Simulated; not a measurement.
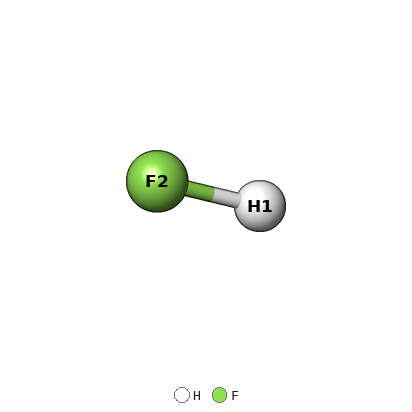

Harmonic vibrations computed with RKS PBE0-D4/def2-TZVP at a stationary point of the same level.

How many imaginary frequencies does it have?

Answer. A minimum: no imaginary frequency, and the lowest mode lies at 4154 cm⁻¹.

How many vibrational modes are there, and where do they lie?

Answer. 1 modes: 4154 cm⁻¹.

Timing: the PBE0-D4/def2-TZVP vibrational analysis behind this (2 atoms in its input) took 2.4 s on 5 threads of AMD EPYC 7R13. The host was shared, and the program was a development build.
